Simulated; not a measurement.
# 57SiO₂–27Al₂O₃–16BaO (mol %) glass: how the network is joined

A 57SiO₂–27Al₂O₃–16BaO (mol %) glass at 3.04 g/cm³. The cell comes from a melt at 4000 K, run with the pair potential of Pedone and co-workers (2006) and cooled to 300 K at 25 K/ps. After that the atoms were relaxed with PBE in the fixed cell. The density was set from the start. At this density PBE finds a pressure of −1.8 GPa: the cell would rather shrink.

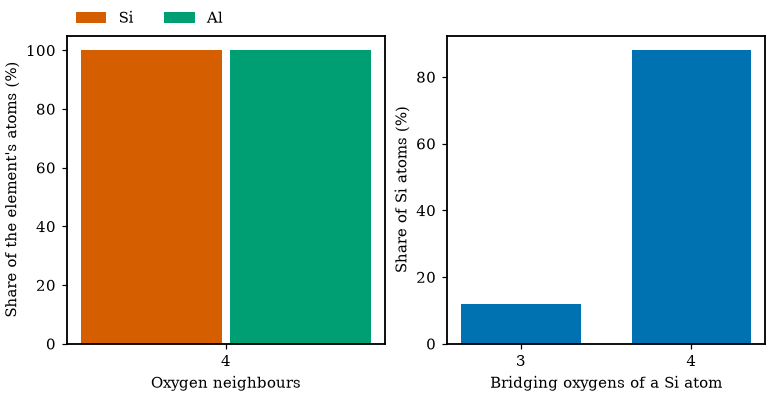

All 25 Si atoms have four oxygen neighbours. All 24 Al atoms have four oxygen neighbours. Bonds to Ba aren't counted here. An oxygen bridges where it is bound to two or more Si or Al atoms: 90 of the 93 oxygens do, 3 hang on one such atom. On average a Si atom has 3.88 bridging oxygens. Of the 114 pairs of neighbouring units (each a Si or Al atom with its oxygens), 112 share a corner and 2 an edge.

Values given without a source come from calculations.

Cost of the run (relaxation of atoms, PBE, Ba7Al24Si25O93, 149 atoms, k-mesh 1×1×1, cutoff 420 eV): 9.5 min of wall time on 4 threads of Arm Neoverse V1, shared host.
